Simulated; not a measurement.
# Mo3Ru2: what a guessed cell relaxes into, part 2 of 3

The task: take a trial cell of Mo3Ru2 to zero force and stress.

DFT PBE, scalar-relativistic, plane waves, PAW. The steps go on from the part before.

### 3 A loose first relaxation

input.yaml: that of step 2 with these lines changed.

```diff
@@ -29 +29,6 @@
   eigenvalues: true
+relax:
+  adjacent_minimum: "off"
+  f_tol: 0.04
+  max_steps: 70
+  cell: { stress_tol: 0.4 }
```

The run is started by

```sh
$ dft run input.yaml --threads 4 --pin off --max-ram 8192MiB --backend cpu --events-out ev --progress --plain --runs-dir out
```

Standard output:

```text
Warning: RAYON_NUM_THREADS=4 ignored (pool sized by the plan → 4); use --threads N
Engine: dft, aarch64-unknown-linux-gnu
Pseudopotentials: kind: paw
Pseudopotential: Mo, paw, valence charge 14, recommended cutoff 420 eV (normal), Mo.paw
Pseudopotential: Ru, paw, valence charge 16, recommended cutoff 420 eV (normal), Ru.paw
Functional definition: PBE
  parameter kappa = 0.804
  parameter beta = 0.06672455060314922
  exchange = pbe_x(kappa = kappa, mu = beta*pi^2/3)
  correlation = pbe_c(beta = beta)
Crystal: 10 atoms, lattice volume = 161.423 Å³
Basis set: ecut = 420 eV, 3173 PW (Γ), exchange–correlation on 40×40×320 points (8 copies of the dense FFT grid, shifted against one another)
Bands: 89, of which v1, the nominal top of the filled ones, is band 74 counted from 1 (73 counted from 0)
Symmetry: 12 space group operations
Space group: P-6m2 (ITA 187), of the structure as read, at distance tolerance 5.4e-5 Å
k-points: 7 of 36 (time reversal used)
Non-local potential: Mo, projectors of the file, l = 0: 3, l = 1: 2, l = 2: 2, l = 3: 1
Non-local potential: Ru, projectors of the file, l = 0: 3, l = 1: 2, l = 2: 2, l = 3: 1
PAW form: soft (Blöchl's): semilocal exchange-correlation on the pseudo side does not see the compensation charge
PAW one-centre angular grid: Mo, 590 points (default); XC on 64 Gauss nodes
PAW one-centre angular grid: Ru, 590 points (default); XC on 64 Gauss nodes
Initial density: superposition of atomic densities (neutral atoms: chi_scale 0, normalization atom), corrected by the library's trained network
Initial wavefunctions: pseudopotential atomic-orbital guess
Functional: x = pbe(κ = 0.804, μ = 0.2195149727645171), c = pbe(β = 0.06672455060314922)
SCF iter   1: F=—  HF=-53247.645837 eV  |F-HF|=—  |Δ(HF+E_count)|=         —  Δρ=9.63e-3  dr2=5.23e-1  ethr=1.77e-3  ⟨swp⟩=4.7  Hψ=1891  notcnv=0
preconditioner: auto → Kerker (q_TF=auto, 2.689 Å⁻¹)  [metal: Δε(μ)=0.036 eV  Ē_g=3.846 eV  σ=0.100 eV  W_gap=0.20  n_scr=60 (ndim 8)  ℏωp=24.1 eV  f_vac=0.000  D(μ)=12.81/eV (n_scr^D=152)]
SCF iter   2: F=—  HF=-53247.637675 eV  |F-HF|=—  |Δ(HF+E_count)|=   8.16e-3  Δρ=5.36e-3  dr2=1.56e-1  ethr=3.53e-4  ⟨swp⟩=1.0  Hψ=721  notcnv=0
SCF iter   3: F=—  HF=-53247.632803 eV  |F-HF|=—  |Δ(HF+E_count)|=   4.87e-3  Δρ=7.18e-4  dr2=1.76e-3  ethr=1.05e-4  ⟨swp⟩=1.0  Hψ=590  notcnv=0
SCF iter   4: F=—  HF=-53247.632762 eV  |F-HF|=—  |Δ(HF+E_count)|=   4.12e-5  Δρ=1.47e-4  dr2=2.82e-5  ethr=1.19e-6  ⟨swp⟩=2.0  Hψ=772  notcnv=0
SCF iter   5: F=—  HF=-53247.632901 eV  |F-HF|=—  |Δ(HF+E_count)|=   1.39e-4  Δρ=4.74e-5  dr2=3.54e-5  ethr=1.90e-8  ⟨swp⟩=2.0  Hψ=1106  notcnv=0
SCF iter   6: F=—  HF=-53247.632901 eV  |F-HF|=—  |Δ(HF+E_count)|=   3.45e-7  Δρ=1.20e-5  dr2=7.91e-7  ethr=1.90e-8  ⟨swp⟩=1.0  Hψ=590  notcnv=0
SCF iter   7: F=-53247.632900 eV  HF=-53247.632901 eV  |F-HF|=4.41e-8  |Δ(HF+E_count)|=   1.44e-9  Δρ=2.62e-6  dr2=4.92e-8  ethr=6.76e-11  ⟨swp⟩=7.3  Hψ=2123  notcnv=0
SCF 1 converged in 7 iterations: F = -53247.632900 eV  dr2 = 4.92e-8
relax step   1: F+E_penalty+E_count = -53247.63290048 eV  Δ(F+E_penalty+E_count) = +0.000e0 eV  max|allowed force component| = 1.658e0 eV/Å  Δτ_max = 0.0000 Å  P = -15.051 GPa  Ω = 161.423 Å³  (7 SCF iters, dr2 threshold 1.00e-7 eV, accepted)
Crystal: 10 atoms, lattice volume = 140.992 Å³
Basis set: ecut = 420 eV, 2781 PW (Γ), exchange–correlation on 40×40×320 points (8 copies of the dense FFT grid, shifted against one another)
Initial density: handed on by an earlier stage of this run
Initial wavefunctions: those handed on with the density
SCF iter   1: F=—  HF=-53248.373909 eV  |F-HF|=—  |Δ(HF+E_count)|=         —  Δρ=3.18e-2  dr2=2.52e1  ethr=3.10e-3  ⟨swp⟩=9.4  Hψ=2769  notcnv=0
preconditioner: auto → Kerker (q_TF=auto, 2.750 Å⁻¹)  [metal: Δε(μ)=0.052 eV  Ē_g=4.663 eV  σ=0.100 eV  W_gap=0.28  n_scr=48 (ndim 8)  ℏωp=25.8 eV  f_vac=0.000  D(μ)=9.62/eV (n_scr^D=126)]
SCF iter   2: F=—  HF=-53248.137844 eV  |F-HF|=—  |Δ(HF+E_count)|=   2.36e-1  Δρ=1.66e-2  dr2=7.91e0  ethr=3.10e-3  ⟨swp⟩=1.0  Hψ=721  notcnv=0  defer=1
SCF iter   3: F=—  HF=-53248.034402 eV  |F-HF|=—  |Δ(HF+E_count)|=   1.03e-1  Δρ=3.13e-3  dr2=3.88e-1  ethr=3.10e-3  ⟨swp⟩=1.0  Hψ=589  notcnv=0  defer=1
SCF iter   4: F=—  HF=-53248.028951 eV  |F-HF|=—  |Δ(HF+E_count)|=   5.45e-3  Δρ=7.68e-4  dr2=2.39e-2  ethr=2.62e-4  ⟨swp⟩=1.3  Hψ=687  notcnv=0  defer=26
SCF iter   5: F=—  HF=-53248.028716 eV  |F-HF|=—  |Δ(HF+E_count)|=   2.35e-4  Δρ=3.51e-4  dr2=4.16e-3  ethr=1.61e-5  ⟨swp⟩=1.1  Hψ=590  notcnv=0  defer=26
SCF iter   6: F=—  HF=-53248.028645 eV  |F-HF|=—  |Δ(HF+E_count)|=   7.13e-5  Δρ=7.45e-5  dr2=1.39e-4  ethr=2.81e-6  ⟨swp⟩=1.0  Hψ=585  notcnv=0  defer=26
SCF iter   7: F=—  HF=-53248.028641 eV  |F-HF|=—  |Δ(HF+E_count)|=   3.39e-6  Δρ=3.86e-5  dr2=1.17e-5  ethr=9.40e-8  ⟨swp⟩=1.9  Hψ=626  notcnv=0  defer=33
SCF iter   8: F=-53248.028641 eV  HF=-53248.028641 eV  |F-HF|=1.76e-7  |Δ(HF+E_count)|=   4.95e-7  Δρ=8.27e-6  dr2=2.09e-7  ethr=6.76e-10  ⟨swp⟩=11.4  Hψ=2712  notcnv=0
SCF 2 converged in 8 iterations: F = -53248.028641 eV  dr2 = 2.09e-7
relax step   2: F+E_penalty+E_count = -53248.02864078 eV  Δ(F+E_penalty+E_count) = -3.957e-1 eV  max|allowed force component| = 1.009e0 eV/Å  Δτ_max = 0.1948 Å  P = +21.803 GPa  Ω = 140.992 Å³  energy of the carried Pulay correction = +5.992e-3 eV  (8 SCF iters, dr2 threshold 1.00e-6 eV, accepted)
Crystal: 10 atoms, lattice volume = 153.464 Å³
Basis set: ecut = 420 eV, 3005 PW (Γ), exchange–correlation on 40×40×320 points (8 copies of the dense FFT grid, shifted against one another)
SCF iter   1: F=—  HF=-53249.119670 eV  |F-HF|=—  |Δ(HF+E_count)|=         —  Δρ=3.39e-2  dr2=5.19e1  ethr=3.10e-3  ⟨swp⟩=9.0  Hψ=2128  notcnv=0
preconditioner: auto → Kerker (q_TF=auto, 2.712 Å⁻¹)  [metal: Δε(μ)=0.046 eV  Ē_g=4.230 eV  σ=0.100 eV  W_gap=0.25  n_scr=48 (ndim 8)  ℏωp=24.7 eV  f_vac=0.000  D(μ)=11.04/eV (n_scr^D=140)]
SCF iter   2: F=—  HF=-53248.913636 eV  |F-HF|=—  |Δ(HF+E_count)|=   2.06e-1  Δρ=1.68e-2  dr2=1.60e1  ethr=3.10e-3  ⟨swp⟩=1.0  Hψ=721  notcnv=0
SCF iter   3: F=—  HF=-53248.799911 eV  |F-HF|=—  |Δ(HF+E_count)|=   1.14e-1  Δρ=6.36e-3  dr2=3.02e0  ethr=3.10e-3  ⟨swp⟩=1.0  Hψ=582  notcnv=0
SCF iter   4: F=—  HF=-53248.775471 eV  |F-HF|=—  |Δ(HF+E_count)|=   2.44e-2  Δρ=3.00e-3  dr2=4.78e-1  ethr=2.04e-3  ⟨swp⟩=1.3  Hψ=687  notcnv=0  defer=2
SCF iter   5: F=—  HF=-53248.769363 eV  |F-HF|=—  |Δ(HF+E_count)|=   6.11e-3  Δρ=5.99e-4  dr2=3.07e-3  ethr=3.23e-4  ⟨swp⟩=1.0  Hψ=621  notcnv=0  defer=23
SCF iter   6: F=—  HF=-53248.769251 eV  |F-HF|=—  |Δ(HF+E_count)|=   1.12e-4  Δρ=1.57e-4  dr2=1.03e-4  ethr=2.07e-6  ⟨swp⟩=2.1  Hψ=941  notcnv=0  defer=23
SCF iter   7: F=—  HF=-53248.769298 eV  |F-HF|=—  |Δ(HF+E_count)|=   4.67e-5  Δρ=4.78e-5  dr2=9.07e-6  ethr=6.97e-8  ⟨swp⟩=2.3  Hψ=1078  notcnv=0  defer=23
SCF iter   8: F=-53248.769297 eV  HF=-53248.769297 eV  |F-HF|=6.90e-7  |Δ(HF+E_count)|=   3.63e-7  Δρ=1.20e-5  dr2=7.87e-7  ethr=6.76e-10  ⟨swp⟩=12.1  Hψ=2587  notcnv=0
SCF 3 converged in 8 iterations: F = -53248.769297 eV  dr2 = 7.87e-7
relax step   3: F+E_penalty+E_count = -53248.76929668 eV  Δ(F+E_penalty+E_count) = -7.407e-1 eV  max|allowed force component| = 1.038e-1 eV/Å  Δτ_max = 0.0702 Å  P = -3.612 GPa  Ω = 153.464 Å³  energy of the carried Pulay correction = +2.242e-3 eV  (8 SCF iters, dr2 threshold 1.00e-6 eV, accepted)
[... 11 lines left out ...]
relax step   4: F+E_penalty+E_count = -53248.80053066 eV  Δ(F+E_penalty+E_count) = -3.123e-2 eV  max|allowed force component| = 6.878e-2 eV/Å  Δτ_max = 0.0128 Å  P = -0.575 GPa  Ω = 151.621 Å³  energy of the carried Pulay correction = +2.777e-3 eV  (6 SCF iters, dr2 threshold 1.00e-6 eV, accepted)
[... 11 lines left out ...]
relax step   5: F+E_penalty+E_count = -53248.80300749 eV  Δ(F+E_penalty+E_count) = -2.477e-3 eV  max|allowed force component| = 3.347e-2 eV/Å  Δτ_max = 0.0090 Å  P = -0.409 GPa  Ω = 151.534 Å³  energy of the carried Pulay correction = +2.802e-3 eV  (6 SCF iters, dr2 threshold 1.00e-6 eV, accepted)
[... 11 lines left out ...]
relax step   6: F+E_penalty+E_count = -53248.80361050 eV  Δ(F+E_penalty+E_count) = -6.030e-4 eV  max|allowed force component| = 8.098e-3 eV/Å  Δτ_max = 0.0034 Å  P = +0.124 GPa  Ω = 151.236 Å³  energy of the carried Pulay correction = +2.889e-3 eV  (6 SCF iters, dr2 threshold 6.91e-7 eV, accepted)
Initial wavefunctions: pseudopotential atomic-orbital guess (no wavefunctions were taken with the density)
iter 1 solved again at ethr=1.12e-7 eV; its pass at ethr=3.10e-3 eV (dr2=1.65e-4 eV) is discarded
SCF iter   1: F=—  HF=-53248.799938 eV  |F-HF|=—  |Δ(HF+E_count)|=         —  Δρ=1.80e-4  dr2=7.44e-6  ethr=1.12e-7  ⟨swp⟩=3.0  Hψ=3665  notcnv=0
preconditioner: auto → Kerker (q_TF=auto, 2.718 Å⁻¹)  [metal: Δε(μ)=0.087 eV  Ē_g=4.254 eV  σ=0.100 eV  W_gap=0.44  n_scr=48 (ndim 8)  ℏωp=24.9 eV  f_vac=0.000  D(μ)=7.06/eV (n_scr^D=74)]
SCF iter   2: F=—  HF=-53248.800004 eV  |F-HF|=—  |Δ(HF+E_count)|=   6.57e-5  Δρ=9.43e-5  dr2=2.25e-6  ethr=5.02e-9  ⟨swp⟩=1.0  Hψ=623  notcnv=0
SCF iter   3: F=—  HF=-53248.800005 eV  |F-HF|=—  |Δ(HF+E_count)|=   9.74e-7  Δρ=7.99e-6  dr2=1.08e-7  ethr=1.52e-9  ⟨swp⟩=2.4  Hψ=1107  notcnv=0
iter 4 did not close the SCF: its close was put off for the readings that it lacked (scf_convergence_deferred on its scf_iter line)
SCF iter   4: F=-53248.800005 eV  HF=-53248.800005 eV  |F-HF|=4.05e-9  |Δ(HF+E_count)|=   1.56e-8  Δρ=8.44e-7  dr2=4.55e-9  ethr=7.28e-11  ⟨swp⟩=1.0  Hψ=623  notcnv=0
iter 5 did not close the SCF: its close was put off for the readings that it lacked (scf_convergence_deferred on its scf_iter line)
SCF iter   5: F=-53248.800005 eV  HF=-53248.800005 eV  |F-HF|=1.19e-9  |Δ(HF+E_count)|=  8.73e-11  Δρ=1.93e-7  dr2=1.21e-9  ethr=3.07e-12  ⟨swp⟩=1.0  Hψ=623  notcnv=0
SCF iter   6: F=-53248.800005 eV  HF=-53248.800005 eV  |F-HF|=2.18e-11  |Δ(HF+E_count)|=  1.46e-11  Δρ=7.75e-8  dr2=1.67e-11  ethr=1.00e-12  ⟨swp⟩=2.0  Hψ=1695  notcnv=0
SCF 7 converged in 6 iterations: F = -53248.800005 eV  dr2 = 1.67e-11
relax step   7: F+E_penalty+E_count = -53248.80000490 eV  Δ(F+E_penalty+E_count) = +3.606e-3 eV  max|allowed force component| = 8.071e-3 eV/Å  Δτ_max = 0.0000 Å  P = +0.143 GPa  Ω = 151.236 Å³  stress off target by 1.49e-1 GPa  SCF on the basis re-selected at this cell (its energy is not comparable with the rows above)  (6 SCF iters)
basis re-selected at this cell: Δ(F+E_penalty+E_count) = +3.606e-3 eV, ΔP = +0.019 GPa vs the last step (what re-selecting the basis moved, of the pressure what is left beyond the Pulay correction that the steps carried, after the strain that the cell walked since its last selection, with what the two solves' SCF thresholds leave and, on support functions, any second-order correction that the steps lacked; it is no measure of the basis error at this ecutwfc). This SCF's stress stands 1.49e-1 GPa from its target on what of the cell is left free (relax.cell.stress_tol is 4.00e-1 GPa) and its largest allowed force component is 8.07e-3 eV/Å (relax.f_tol is 4.00e-2 eV/Å): within both
SCF converged after 6 iterations
Free energy (F): -53248.800005 eV
Harris-Foulkes:  -53248.800005 eV  (|F-HF|=2.18e-11)
Internal energy: -53248.764690 eV  (E = F + TS)
E sigma→0 (E₀):  -53248.782348 eV
Entropy (-TS):   -0.035315 eV (-3.531 meV/atom)
Fermi energy:    21.222147 eV
--- Per-component energies (eV) ---
  E_band       = -632.171553
  E_kinetic    = 4701.381924
  E_local      = -12120.031169  (includes V_loc(G=0)·N_el)
  E_nonlocal   = 2230.106476
  E_hartree    = 4318.325766
  E_xc         = -1861.965715
  E_vxc        = -2329.406903  (∫ρ·V_xc dr)
  E_paw        = -33050.797311  (= ΣΔE_a)
  E_vpaw       = -1750.873136  (= ΣTr[D̂ρ^β])
  E_aug_tail   = -0.000461  (compensation charges beyond the density's cutoff)
  E_ewald      = -17465.784200
  E_smearing   = -0.035315  (= −TS)
  E_closure    = 0.000000  (closes the sum)
  Σ components = -53248.800005   (vs F -53248.800005, Δ=0.00e0)
--- Forces (eV/Å), atoms counted from 1 ---
  atom   1  Mo     0.00000000    -0.00000000     0.00267450
  atom   2  Mo     0.00000000    -0.00000000    -0.00267450
  atom   3  Mo     0.00000000    -0.00000000    -0.00584027
  atom   4  Mo     0.00000000    -0.00000000     0.00584027
  atom   5  Mo    -0.00000000     0.00000000    -0.00211155
  atom   6  Mo    -0.00000000     0.00000000     0.00211155
  atom   7  Ru     0.00000000    -0.00000000     0.00000000
  atom   8  Ru    -0.00000000    -0.00000000     0.00000000
  atom   9  Ru    -0.00000000     0.00000000     0.00807064
  atom  10  Ru    -0.00000000     0.00000000    -0.00807064
  max |Σ_I F_I| component: 1.39e-17 eV/Å
--- Stress (GPa, compression-positive) ---
        0.148720      -0.000000       0.000000
       -0.000000       0.148720       0.000000
        0.000000       0.000000       0.131074
  P = ⅓ Tr σ = 0.1428 GPa (1.428 kbar)
--- Band table (eV; the first three rows and the last of 7) ---
  k-point 0: bands = ["-51.7064", "-51.5345", "-51.5109", "-51.4192", "-39.7177", "-39.7168", "-39.6482", "-39.6476", "-39.5501", "-39.5501", "-21.9623", "-21.5311", "-21.4073", "-21.3466", "-21.3466", "-21.2255", "-21.1879", "-21.1879", "-21.1681", "-21.1681", "-21.0922", "-21.0922", "-14.0957", "-14.0839", "-13.7281", "-13.7085", "-13.3753", "-13.3687", "-13.0804", "-13.0804", "-13.0798", "-13.0798", "-13.0213", "-13.0213", "-13.0212", "-13.0212", "-12.9393", "-12.9393", "-12.9392", "-12.9392", "13.9006", "14.2915", "14.5856", "15.3702", "15.3786", "15.6046", "15.9840", "16.0342", "16.3397", "16.3962", "18.7321", "18.7321", "18.8350", "18.8350", "18.8524", "19.0572", "19.1321", "19.1321", "19.2347", "19.2394", "19.2394", "19.3473", "19.4410", "19.6756", "19.7677", "19.9756", "19.9756", "20.0793", "20.0793", "20.3567", "20.3567", "20.5383", "20.5383", "20.7015", "20.7015", "20.8186", "20.8186", "20.8999", "20.8999", "21.0947", "21.5372", "21.5815", "21.5815", "21.7265", "21.7265", "22.3334", "22.3334", "22.4144", "23.1511"]
  k-point 1: bands = ["-51.6806", "-51.5132", "-51.4943", "-51.3978", "-39.6628", "-39.6621", "-39.5997", "-39.5993", "-39.5026", "-39.5026", "-21.9105", "-21.6088", "-21.4104", "-21.3913", "-21.3825", "-21.3728", "-21.3197", "-21.2531", "-21.2257", "-21.2078", "-21.1985", "-21.1302", "-14.0119", "-14.0045", "-13.7017", "-13.6882", "-13.4315", "-13.4240", "-13.3748", "-13.3748", "-13.3068", "-13.3067", "-13.2491", "-13.2487", "-13.1610", "-13.1602", "-13.0946", "-13.0943", "-13.0098", "-13.0098", "14.8073", "15.1968", "15.4677", "16.1364", "16.1552", "16.2947", "16.7459", "16.8492", "17.1675", "17.2455", "18.0512", "18.0790", "18.2480", "18.4635", "18.6801", "18.7792", "18.8190", "18.9304", "18.9699", "19.3012", "19.3492", "19.3769", "19.5842", "19.5997", "19.6129", "19.6982", "19.7022", "19.8385", "19.9169", "20.0654", "20.1812", "20.1967", "20.2373", "20.3391", "20.6720", "20.6930", "20.8810", "20.9132", "21.4048", "21.4190", "21.5588", "21.5791", "21.6289", "21.7972", "21.8115", "21.9164", "22.4019", "22.8103", "22.9460"]
  k-point 2: bands = ["-51.6281", "-51.4704", "-51.4619", "-51.3549", "-39.5496", "-39.5494", "-39.5029", "-39.5028", "-39.4062", "-39.4062", "-21.8842", "-21.8625", "-21.6487", "-21.5778", "-21.5670", "-21.4783", "-21.3775", "-21.3329", "-21.3005", "-21.2740", "-21.2602", "-21.2053", "-14.0735", "-14.0677", "-14.0306", "-14.0298", "-13.9248", "-13.9235", "-13.7478", "-13.7426", "-13.5233", "-13.5224", "-13.3551", "-13.3547", "-13.3173", "-13.3160", "-13.2393", "-13.2386", "-13.1487", "-13.1487", "15.8121", "16.0051", "16.2010", "16.2325", "16.4156", "16.5964", "16.6944", "16.7467", "16.9804", "17.0452", "17.4273", "17.5844", "17.6777", "17.8482", "17.9078", "18.1292", "18.2838", "18.4873", "18.6454", "19.0601", "19.1484", "19.5519", "19.8958", "19.8985", "19.9490", "19.9595", "20.2129", "20.6636", "20.6858", "20.9680", "21.0876", "21.1565", "21.2974", "21.3134", "21.5536", "21.5840", "21.6965", "21.9839", "22.0695", "22.3615", "22.4580", "22.9856", "23.0834", "23.1111", "23.3208", "23.5482", "23.5934", "23.8427", "24.0214"]
  k-point 6: bands = ["-51.5877", "-51.4382", "-51.4382", "-51.3225", "-39.4602", "-39.4600", "-39.4328", "-39.4328", "-39.3329", "-39.3329", "-21.8684", "-21.8254", "-21.8166", "-21.6294", "-21.6226", "-21.5543", "-21.5372", "-21.5291", "-21.4248", "-21.3761", "-21.3156", "-21.2954", "-14.0033", "-14.0031", "-14.0008", "-13.9919", "-13.9753", "-13.9743", "-13.8984", "-13.8967", "-13.8669", "-13.8655", "-13.7882", "-13.7880", "-13.5382", "-13.5275", "-13.4577", "-13.4569", "-13.3927", "-13.3921", "16.3538", "16.8914", "17.0271", "17.0801", "17.1470", "17.3203", "17.5692", "17.6774", "17.7019", "17.7251", "17.7811", "17.8577", "17.8642", "17.9873", "18.3612", "18.3859", "18.4481", "18.5269", "18.7311", "18.9684", "19.0174", "19.3022", "19.3274", "19.3519", "19.3834", "19.7238", "19.7463", "19.7544", "19.8735", "19.9231", "20.2680", "20.7338", "21.0291", "21.2438", "21.3182", "21.5218", "21.6146", "22.3808", "22.6504", "22.7850", "22.8350", "22.9041", "23.1319", "23.5169", "23.7276", "23.9360", "24.1031", "24.1088", "24.2428"]
--- Relaxed structure (6 steps of the walk, 6 accepted, 1 SCFs on fresh bases) ---
  F+E_penalty+E_count = -53248.80000490 eV   max|allowed force component| = 8.071e-3 eV/Å   (the final SCF, on the basis selected at the relaxed cell)
  cell:  # Å, volume = 151.2364 Å³
    - [2.754124997964129, -2.8036723459567503e-9, 1.8647704363081663e-18]
    - [-1.3770624965540128, 2.3851422148365375, -9.323852165100888e-19]
    - [1.5242757878681145e-17, 2.516038226411273e-32, 23.022817752803306]
  atoms:
    - { symbol: Mo, position: [0.33333333333333326, 0.6666666666666666, 0.903198135967945] }
    - { symbol: Mo, position: [0.33333333333333326, 0.6666666666666666, 0.09680186403205518] }
    - { symbol: Mo, position: [0.33333333333333326, 0.6666666666666666, 0.3111172766064661] }
    - { symbol: Mo, position: [0.33333333333333326, 0.6666666666666666, 0.6888827233935341] }
    - { symbol: Mo, position: [0.6666666666666666, 0.3333333333333333, 0.20421602376286085] }
    - { symbol: Mo, position: [0.6666666666666666, 0.3333333333333333, 0.7957839762371393] }
    - { symbol: Ru, position: [0.33333333333333326, 0.6666666666666666, 0.5] }
    - { symbol: Ru, position: [0.6666666666666666, 0.3333333333333333, 3.851859888774472e-34] }
    - { symbol: Ru, position: [0.6666666666666666, 0.3333333333333333, 0.40635499592105817] }
    - { symbol: Ru, position: [0.6666666666666666, 0.3333333333333333, 0.5936450040789419] }
```

Wall time 37 s (4 threads of Arm Neoverse N1, shared host); peak memory 0.62 GiB.

Relaxation path:

| step | E - E(step 1) (eV/cell) | largest force component (eV/Å) | pressure (GPa) | volume (Å³) |
| --- | --- | --- | --- | --- |
| 1 | 0.0000 | 1.6576 | -15.05 | 161.42 |
| 2 | -0.3957 | 1.0091 | 21.80 | 140.99 |
| 3 | -1.1364 | 0.1038 | -3.61 | 153.46 |
| 4 | -1.1676 | 0.0688 | -0.58 | 151.62 |
| 5 | -1.1701 | 0.0335 | -0.41 | 151.53 |
| 6 | -1.1707 | 0.0081 | 0.12 | 151.24 |
| 7 | -1.1671 | 0.0081 | 0.14 | 151.24 |

Step 1 is the start. Step 7 repeats the geometry before it on a plane-wave basis chosen anew for that cell, so its energy need not be comparable with the rows above.

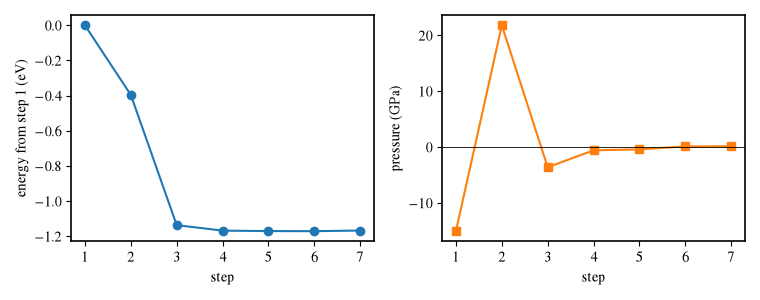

Energy and pressure along the relaxation.

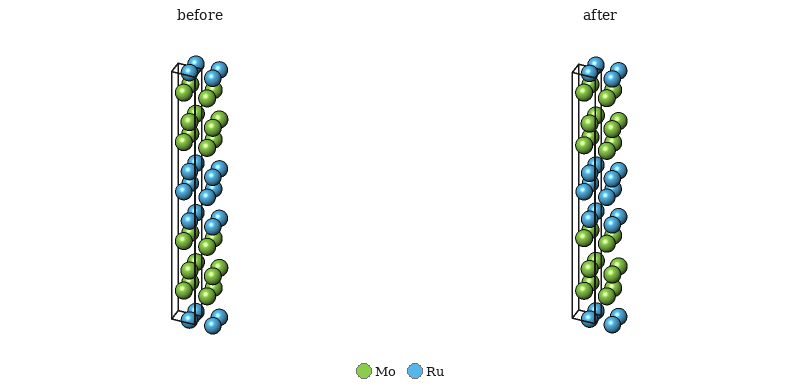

The structure before (left) and after (right) the relaxation, drawn at the same scale.

|  | before | after | change |
| --- | --- | --- | --- |
| a (Å) | 2.836 | 2.754 | -2.9 % |
| b (Å) | 2.836 | 2.754 | -2.9 % |
| c (Å) | 23.179 | 23.023 | -0.7 % |
| volume (Å³/atom) | 16.14 | 15.12 | -6.3 % |
| shortest distance (Å) | 2.836 | 2.679 | -5.5 % |
| space group (0.01 Å) | P-6m2 | P-6m2 | same |

The run keeps the 12 symmetry operations of the start, so it could not have lowered the symmetry.

[end of part 2 of 3]
